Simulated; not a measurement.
## GeSiH5Cl: geometry relaxation

- system: GeSiH5Cl, SMILES [SiH3][GeH2][Cl]
- method: wB97X-V/def2-SVP, RKS

The geometry comes from this level: PBE0-D4/def2-TZVP. Figures and captions count atoms from 1; the log counts them from 0 in places.

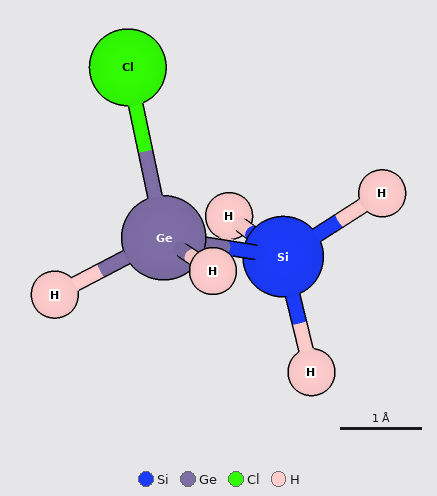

*The input geometry (ball-and-stick view, seen at a tilt). Sticks mark near contacts.*

Input file:
```yaml
crystal:
  periodic: [false, false, false]
  atoms:
    - symbol: Si
      position_ang: [-0.863600, 0.827300, -0.302500]
    - symbol: Ge
      position_ang: [0.738300, -0.882000, 0.118400]
    - symbol: Cl
      position_ang: [1.963100, -0.183700, 1.766200]
    - symbol: H
      position_ang: [-1.744900, 0.416200, -1.427300]
    - symbol: H
      position_ang: [-0.149800, 2.078700, -0.658900]
    - symbol: H
      position_ang: [-1.678500, 1.035600, 0.920200]
    - symbol: H
      position_ang: [1.703100, -1.135200, -1.051200]
    - symbol: H
      position_ang: [0.124600, -2.213900, 0.579200]
basis:
  gaussian:
    orbitals: def2-SVP
hamiltonian:
  xc: {name: wB97X-V}
relax: {}
```

Hardware: 1 thread of Arm Neoverse V2, 24 GiB of memory available, shared host.

Run as:
```bash
dft run input.yaml --threads 1 --pin off --max-ram 3480MiB --events-out events.jsonl --progress --plain --runs-dir runs
```

Output:
```
The last accepted step is kept in runs//last_step.txt (removed where the run ends without a failure and the disk answers)
Functional definition: wB97X-V
  name "wB97X-V"
  parameter omega = 0.3/bohr
  parameter cx = 0.167
  parameter cx1 = 0.603
  parameter cx2 = 1.194
  parameter css0 = 0.556
  parameter css1 = -0.257
  parameter cos0 = 1.219
  parameter cos1 = -1.850
  parameter b = 6.0
  parameter c = 0.01
  exchange = spin_sum(e_x_unif_sr(omega)*poly(b97_u_x, 1 - cx, cx1, cx2)) + cx*exact_x_sr(omega) + exact_x_lr(omega)
  correlation = spin_sum(e_c_pw_same_spin*poly(b97_u_same, css0, css1))
      + integral(e_c_pw_opposite_spin*poly(b97_u_opposite, cos0, cos1)) + vv10(b, c)
959 factors; integrals over basis functions are off by at most 2.5e-4 eV
325 factors; integrals over basis functions are off by at most 4.5e-7 eV
mean field evaluation 1: about -76978.3192 eV, gradient 1.9e1 eV
mean field evaluation 2: about -76978.7695 eV, gradient 1.6e1 eV
mean field evaluation 4: about -76979.1227 eV, gradient 6.6e-1 eV
mean field evaluation 8: about -76979.1343 eV, gradient 5.3e-3 eV
mean field -76979.13433877 eV, -2828.9310086186 hartree, gradient 5.8e-5 eV, S^2 0.000000; 0 other end points of the search recorded, 0 dependent functions left out
the calculation of the forces begins
reference -76979.13433707 eV, -2828.9310085559 hartree; 34, 34 occupied and 59, 59 virtual orbitals, 959 factors
relax step   1: F+E_penalty+E_count = -76979.13433877 eV  Δ(F+E_penalty+E_count) = +0.000e0 eV  max|allowed force component| = 9.793e-2 eV/Å  Δτ_max = 0.0000 Å  (24 SCF iters, accepted)
these checks for a lower state are left out or cut short: starts, cluster_reference, orbital_swaps, neighbouring_geometries, increment
959 factors; integrals over basis functions are off by at most 2.5e-4 eV
325 factors; integrals over basis functions are off by at most 4.5e-7 eV
mean field evaluation 16: about -76979.1257 eV, gradient 1.8e-3 eV
mean field -76979.13588120 eV, -2828.9310653018 hartree, gradient 5.3e-5 eV, S^2 0.000000; 0 other end points of the search recorded, 0 dependent functions left out
the calculation of the forces begins
reference -76979.13587949 eV, -2828.9310652390 hartree; 34, 34 occupied and 59, 59 virtual orbitals, 959 factors
relax step   2: F+E_penalty+E_count = -76979.13588120 eV  Δ(F+E_penalty+E_count) = -1.542e-3 eV  max|allowed force component| = 3.655e-2 eV/Å  Δτ_max = 0.0200 Å  (27 SCF iters, accepted)
these checks for a lower state are left out or cut short: starts, cluster_reference, orbital_swaps, neighbouring_geometries, increment
959 factors; integrals over basis functions are off by at most 2.6e-4 eV
325 factors; integrals over basis functions are off by at most 4.5e-7 eV
mean field -76979.13632607 eV, -2828.9310816503 hartree, gradient 2.2e-5 eV, S^2 0.000000; 0 other end points of the search recorded, 0 dependent functions left out
the calculation of the forces begins
reference -76979.13632436 eV, -2828.9310815875 hartree; 34, 34 occupied and 59, 59 virtual orbitals, 959 factors
relax step   3: F+E_penalty+E_count = -76979.13632607 eV  Δ(F+E_penalty+E_count) = -4.449e-4 eV  max|allowed force component| = 1.194e-2 eV/Å  Δτ_max = 0.0067 Å  (24 SCF iters, accepted)
these checks for a lower state are left out or cut short: starts, cluster_reference, orbital_swaps, neighbouring_geometries, increment
959 factors; integrals over basis functions are off by at most 2.5e-4 eV
325 factors; integrals over basis functions are off by at most 4.5e-7 eV
mean field -76979.13637830 eV, -2828.9310835698 hartree, gradient 3.9e-5 eV, S^2 0.000000; 0 other end points of the search recorded, 0 dependent functions left out
the calculation of the forces begins
reference -76979.13637659 eV, -2828.9310835070 hartree; 34, 34 occupied and 59, 59 virtual orbitals, 959 factors
relax step   4: F+E_penalty+E_count = -76979.13637830 eV  Δ(F+E_penalty+E_count) = -5.223e-5 eV  max|allowed force component| = 6.989e-3 eV/Å  Δτ_max = 0.0038 Å  (21 SCF iters, accepted)
959 factors; integrals over basis functions are off by at most 2.5e-4 eV
325 factors; integrals over basis functions are off by at most 4.5e-7 eV
mean field evaluation 32: about -76978.3182 eV, gradient 1.9e1 eV
```

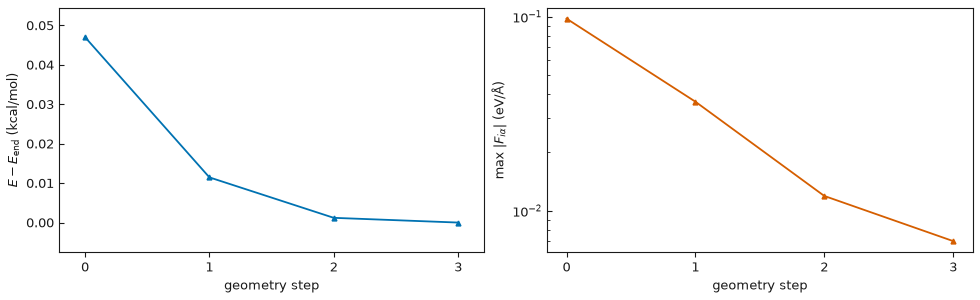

*Progress of the relaxation, step by step (the first geometry is step 0 here and step 1 in the log).*

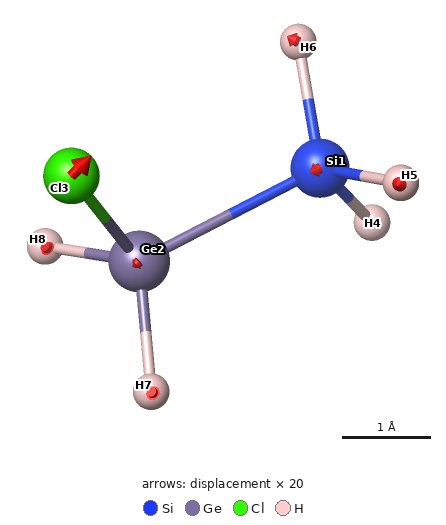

*The starting structure with the displacements as red arrows, magnified 20 times (ball-and-stick view, seen at a tilt). The two geometries are laid on each other by the best rigid fit.*

Over 3 geometry steps the energy falls by 0.05 kcal/mol. The largest force component goes from 0.098 to 0.007 eV/Å. Cl3 moves most after the best rigid fit: 0.017 Å. By element the largest moves are Cl 0.017 Å, H 0.008 Å, Si 0.007 Å, Ge 0.005 Å. Among the contacts that change: Si1–H4 1.487 → 1.493 Å, Si1–H5 1.484 → 1.490 Å, Ge2–Cl3 2.169 → 2.174 Å. (Atoms are counted from 1 in the order of the input.)

```
mean field -76979.13637830 eV, -2828.9310835698 hartree, gradient 3.9e-5 eV, S^2 0.000000; 1 other end points of the search recorded, 0 dependent functions left out
the calculation of the forces begins
reference -76979.13637659 eV, -2828.9310835070 hartree; 34, 34 occupied and 59, 59 virtual orbitals, 959 factors
Total energy: -76979.13637659 eV, -2828.9310835070 hartree
Atom 0 at    -0.858746     0.822847    -0.300837 Å, force    -0.003005     0.000402    -0.002736 eV/Å
Atom 1 at     0.740571    -0.886471     0.117535 Å, force    -0.002163    -0.006989    -0.006878 eV/Å
Atom 2 at     1.956856    -0.168593     1.770113 Å, force    -0.000303     0.006377     0.003923 eV/Å
Atom 3 at    -1.746380     0.414715    -1.429723 Å, force     0.000242     0.003301     0.002430 eV/Å
Atom 4 at    -0.142539     2.079894    -0.657568 Å, force     0.001023    -0.002053     0.001983 eV/Å
Atom 5 at    -1.676383     1.032859     0.927060 Å, force     0.002950    -0.000861     0.000041 eV/Å
Atom 6 at     1.698319    -1.137272    -1.055905 Å, force     0.000565    -0.000196     0.000724 eV/Å
Atom 7 at     0.120602    -2.214978     0.573425 Å, force     0.000691     0.000020     0.000514 eV/Å
Dipole moment:    -0.287996    -0.078316    -0.330632 e Å
```

Trajectory as extended XYZ (Å, eV, eV/Å), 4 frames, from step=1 to step=4:
```
8
Properties=species:S:1:pos:R:3:forces:R:3 step=1 energy=-76979.13434
Si   -0.8636    0.8273   -0.3025    0.0900  -0.0979   0.0216
Ge    0.7383   -0.8820    0.1184   -0.0048  -0.0837  -0.0600
Cl    1.9631   -0.1837    1.7662    0.0390   0.0624   0.0791
H    -1.7449    0.4162   -1.4273   -0.0655  -0.0271  -0.0812
H    -0.1498    2.0787   -0.6589    0.0538   0.0940  -0.0246
H    -1.6785    1.0356    0.9202   -0.0596   0.0165   0.0928
H     1.7031   -1.1352   -1.0512   -0.0420   0.0070   0.0023
H     0.1246   -2.2139    0.5792   -0.0110   0.0287  -0.0299
8
Properties=species:S:1:pos:R:3:forces:R:3 step=2 energy=-76979.13588
Si   -0.8576    0.8219   -0.3003    0.0250  -0.0178   0.0120
Ge    0.7435   -0.8848    0.1215   -0.0361  -0.0021  -0.0366
Cl    1.9594   -0.1658    1.7744   -0.0066  -0.0138  -0.0154
H    -1.7420    0.4103   -1.4284   -0.0171  -0.0039  -0.0190
H    -0.1423    2.0775   -0.6577    0.0096   0.0257  -0.0055
H    -1.6752    1.0313    0.9259   -0.0164   0.0079   0.0215
H     1.6919   -1.1349   -1.0602    0.0182   0.0001   0.0242
H     0.1146   -2.2126    0.5688    0.0234   0.0038   0.0188
8
Properties=species:S:1:pos:R:3:forces:R:3 step=3 energy=-76979.13633
Si   -0.8581    0.8234   -0.2999   -0.0018  -0.0058  -0.0056
Ge    0.7411   -0.8864    0.1181   -0.0087  -0.0048  -0.0119
Cl    1.9577   -0.1694    1.7704    0.0036   0.0048   0.0067
H    -1.7437    0.4121   -1.4289   -0.0047   0.0050  -0.0012
H    -0.1440    2.0811   -0.6578    0.0046  -0.0006   0.0016
H    -1.6775    1.0343    0.9265    0.0026  -0.0021   0.0037
H     1.6972   -1.1372   -1.0568    0.0011   0.0009   0.0046
H     0.1196   -2.2149    0.5725    0.0033   0.0026   0.0022
8
Properties=species:S:1:pos:R:3:forces:R:3 step=4 energy=-76979.13638
Si   -0.8587    0.8228   -0.3008   -0.0030   0.0004  -0.0027
Ge    0.7406   -0.8865    0.1175   -0.0022  -0.0070  -0.0069
Cl    1.9569   -0.1686    1.7701   -0.0003   0.0064   0.0039
H    -1.7464    0.4147   -1.4297    0.0002   0.0033   0.0024
H    -0.1425    2.0799   -0.6576    0.0010  -0.0021   0.0020
H    -1.6764    1.0329    0.9271    0.0029  -0.0009   0.0000
H     1.6983   -1.1373   -1.0559    0.0006  -0.0002   0.0007
H     0.1206   -2.2150    0.5734    0.0007   0.0000   0.0005
```

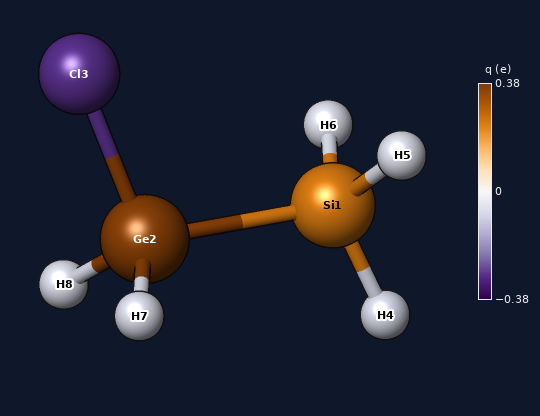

*Mulliken charges, as the colour of each atom (ball-and-stick view, seen at a tilt; atoms are numbered from 1 in the order of the input).*

By element: Si +0.24, Ge +0.36, Cl −0.29 and H −0.07 to −0.06 e.

Summary:

| quantity | value |
| --- | --- |
| outcome | converged |
| total energy | −2828.931084 hartree |
| basis functions | 93 |
| largest force | 0.010 eV/Å |
| SCF solution under orbital rotations | stable |
| dipole moment | 2.14 D |
| wall time | 63 s |
| peak memory | 0.29 GiB |
